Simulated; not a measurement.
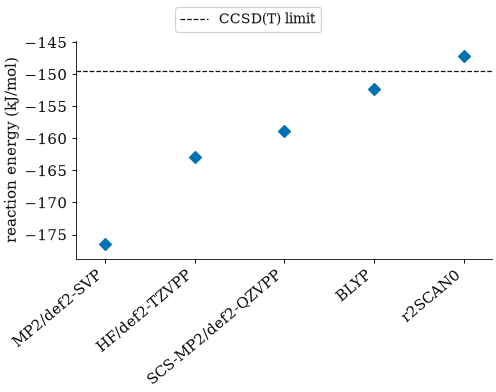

Electronic reaction energy of BSi₂H₆F (F[SiH2]B[SiH3]) + SiH₄O (O[SiH3]) → BSi₂H₇O ([SiH3]BO[SiH3]) + SiH₃F (F[SiH3]) (SMILES in brackets) at several levels (functionals in def2-TZVPP unless a basis is named), isolated molecules at PBE0-D4 triple-zeta geometries, minima by their frequencies, no zero-point or thermal terms. The line is frozen-core CCSD(T) at the basis limit (MP2 extrapolated from triple and quadruple zeta, plus CCSD(T) less MP2 in a smaller set). The distance of MP2/def2-SVP and SCS-MP2/def2-QZVPP to the limit includes basis error.

**What range do the values span, the line included?**

From −176.5 kJ/mol (MP2/def2-SVP) to −147.1 kJ/mol (r2SCAN0).

**Give the values.**

```csv
level,kJ/mol,less CCSD(T) limit
MP2/def2-SVP,−176.5,−27.0
HF/def2-TZVPP,−162.9,−13.4
SCS-MP2/def2-QZVPP,−158.8,−9.3
BLYP,−152.3,−2.8
r2SCAN0,−147.1,2.4
CCSD(T) limit,−149.5,0.0
```

Known limits of this run: one conformer of each flexible molecule.
